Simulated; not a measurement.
# Calculations on BN2H7O

### Relaxation

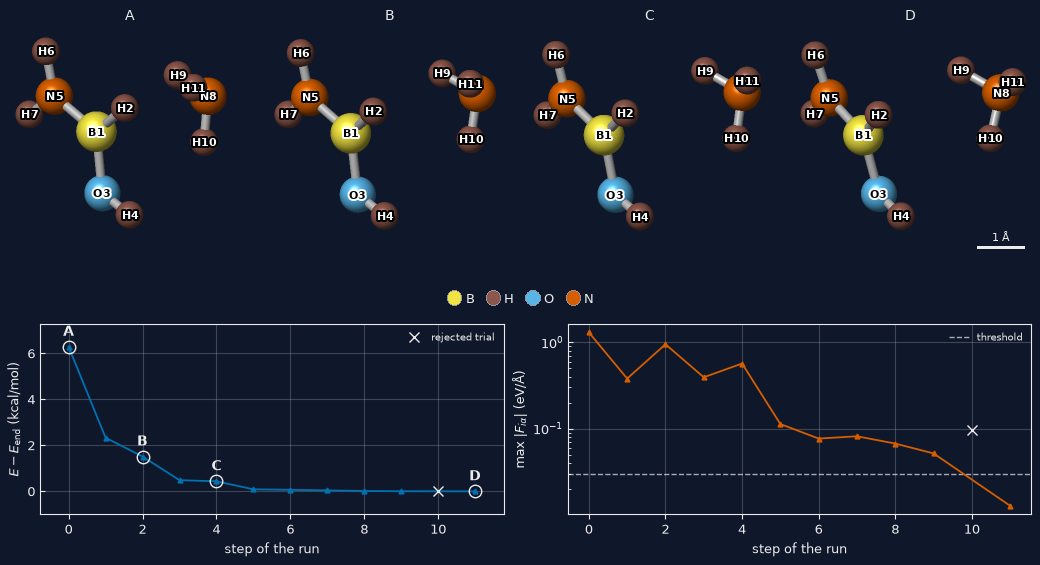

Frames of a relaxation of BN2H7O, marked on the history of the run. A ball-and-stick model, seen at a tilt.

The run was meant to prepare an end point of a later path (reaction) calculation, from a guessed geometry; whether the relaxed structure still is that end point isn't judged here.

Level of theory: RHF/def2-SVP.

Input
```yaml
crystal:
  periodic: [false, false, false]
  atoms:
    - { symbol: B, position_ang: [-0.161096, -0.266747, -0.158267] }
    - { symbol: H, position_ang: [-0.143951, -0.587159, 0.993092] }
    - { symbol: O, position_ang: [0.992906, -0.047312, -0.850226] }
    - { symbol: H, position_ang: [1.780581, -0.191222, -0.351156] }
    - { symbol: "N", position_ang: [-1.386077, -0.159491, -0.83286] }
    - { symbol: H, position_ang: [-2.268134, -0.348415, -0.408426] }
    - { symbol: H, position_ang: [-1.437313, 0.090807, -1.800207] }
    - { symbol: "N", position_ang: [-0.111313, 2.117241, 1.241299] }
    - { symbol: H, position_ang: [-0.927206, 2.244976, 0.669186] }
    - { symbol: H, position_ang: [0.687294, 2.130876, 0.629916] }
    - { symbol: H, position_ang: [-0.173691, 1.172646, 1.635148] }
basis:
  gaussian: { orbitals: def2-SVP }
hamiltonian:
  xc: hf
relax:
  f_tol: 0.03
  max_steps: 50
```

Command:
```bash
dft run input.yaml --threads 1 --pin off --max-ram 2048MiB --backend cpu --events-out ev --progress --plain --runs-dir out
```

**Describe the path.**

The atom that moves furthest after the best rigid fit is H11 (0.92 Å). Largest moves by element: H 0.92 Å, N 0.42 Å, B 0.33 Å, O 0.10 Å. Some distances before and after: N8–H11 1.025 → 1.006 Å, B1–H2 1.195 → 1.206 Å. After 10 accepted moves (11 points after the start) the energy has fallen by 6.29 kcal/mol. Largest force component: 1.3 eV/Å at the start, 0.013 eV/Å at the end. The line search rejected the trial step at point 10 of the run, counted from 0. Cost: 16 s on 1 thread of Arm Neoverse V2, on a shared host, peak memory 0.15 GiB. From step 0 to 2: H11 moves most (0.39 Å), energy −4.77 kcal/mol. From step 2 to 4: H11 moves most (0.39 Å), energy −1.08 kcal/mol. From step 4 to 11: H2 moves most (0.18 Å), energy −0.44 kcal/mol.

Limits of the set-up: Hartree-Fock leaves out electron correlation.

### Relaxation

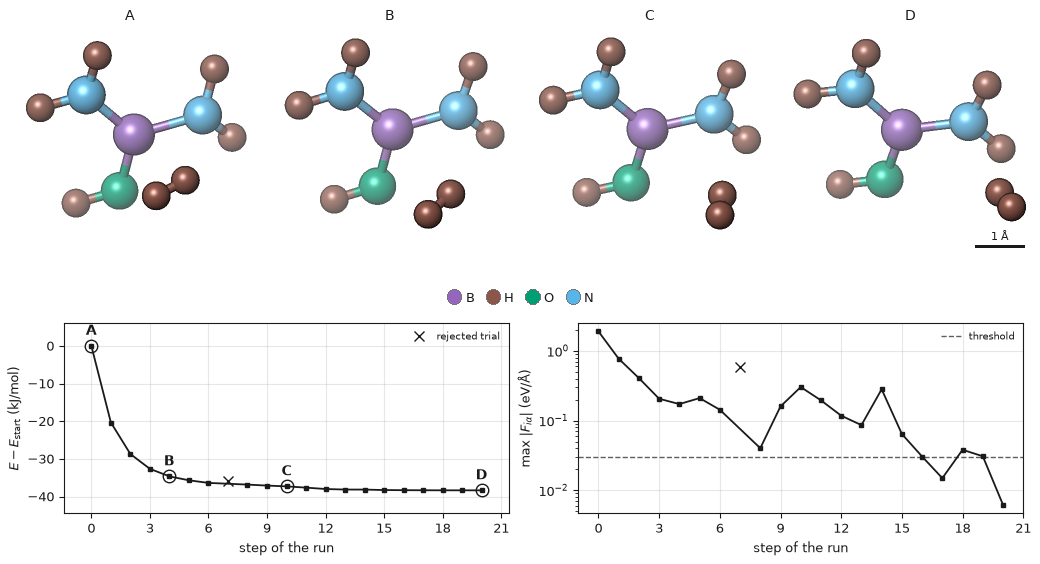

Frames of a relaxation of BN2H7O, marked on the history of the run. A ball-and-stick model, seen face on.

The run was meant to prepare an end point of a later path (reaction) calculation, from a guessed geometry; whether the relaxed structure still is that end point isn't judged here.

All numbers below come from an electronic-structure code, RHF/def2-SVP. Set-up: no spin polarisation; force threshold 0.03 eV/Å; at most 50 steps.

> Describe the path.

The energy falls by 38.4 kJ/mol in 19 accepted moves (20 points after the start). Largest force component: 1.9 eV/Å at the start, 0.0062 eV/Å at the end. The line search rejected the trial step at point 7 of the run, counted from 0. The atom that moves furthest after the best rigid fit is an H atom (1.94 Å). Largest moves by element: H 1.94 Å, O 0.60 Å, N 0.38 Å, B 0.37 Å. Some distances before and after: B–N 1.486 → 1.420 Å, H–H 0.710 → 0.748 Å, B–N 1.418 → 1.425 Å, B–O 1.367 → 1.373 Å. Among the angles between lasting bonds that change: B–N–H 120.0° → 124.2°, B–N–H 117.3° → 120.8°. From step 0 to 4: an H atom moves most (0.77 Å), energy −34.7 kJ/mol. From step 4 to 10: an H atom moves most (0.71 Å), energy −2.65 kJ/mol. From step 10 to 20: an H atom moves most (0.61 Å), energy −1.06 kJ/mol.

Limits of the set-up: the start holds two separate molecules, 2.3 Å apart at their closest, whose relative position is a soft coordinate and is computed without a dispersion correction; Hartree-Fock leaves out electron correlation.

### Path

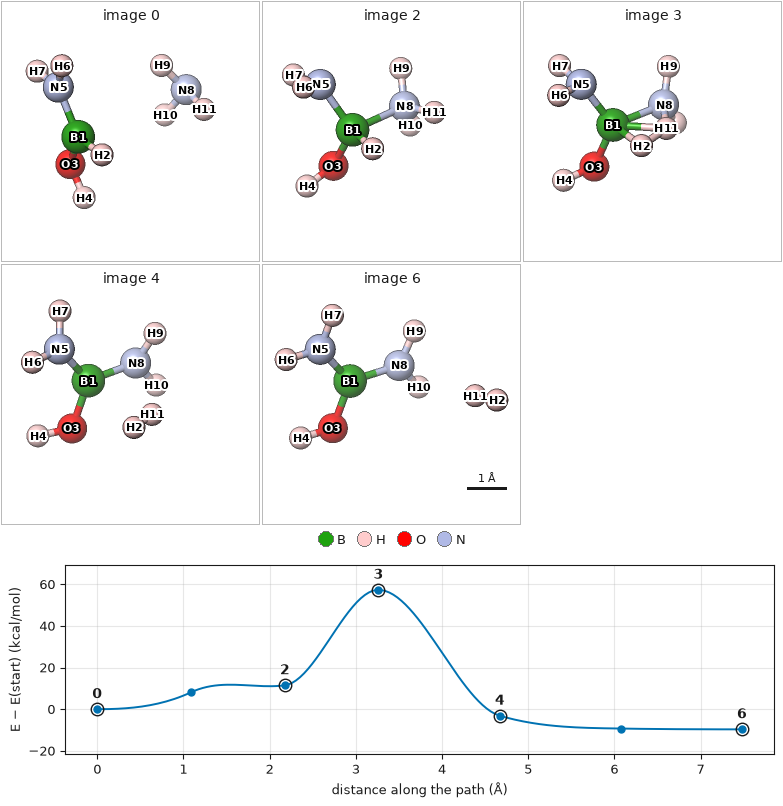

A search for the minimum-energy path of BN$_{2}$H$_{7}$O, made up at the start of BNH4O and NH3 by the nudged elastic band. Images are numbered from 0 (start) to 6 (end). A ball-and-stick model, seen at a tilt.

Theory: RHF/def2-SVP. Run with 5 movable images; climbing image; force threshold 0.05 eV/Å; iteration limit 60; starting path through a guess of the saddle point.

> Read off the barrier and say what moves.

Breaking: B1–H2 (1.21 → 1.48 at the top → 4.36 Å), N8–H11 (1.01 → 1.31 at the top → 2.94 Å). Forming: B1–N8 (3.49 → 1.56 at the top → 1.42 Å), H2–H11 (3.44 → 1.03 at the top → 0.75 Å). Forward barrier 57.3 kcal/mol, backward barrier 67.0 kcal/mol, with image 3 at the top; the reaction energy is −9.7 kcal/mol. The band converged in 27 iterations. The largest component of the band force went from 15 to 0.049 eV/Å. The climbing image converged on the top of the path. Its vibrational analysis gives one imaginary mode (1892i cm⁻¹), as a transition state must have.

Limits of the set-up: the start holds two separate molecules, 3.0 Å apart at their closest, whose relative position is a soft coordinate and is computed without a dispersion correction; Hartree-Fock leaves out electron correlation.

Cost: 2.4 min on 1 thread of Arm Neoverse V2 (shared host), peak memory 0.16 GiB.
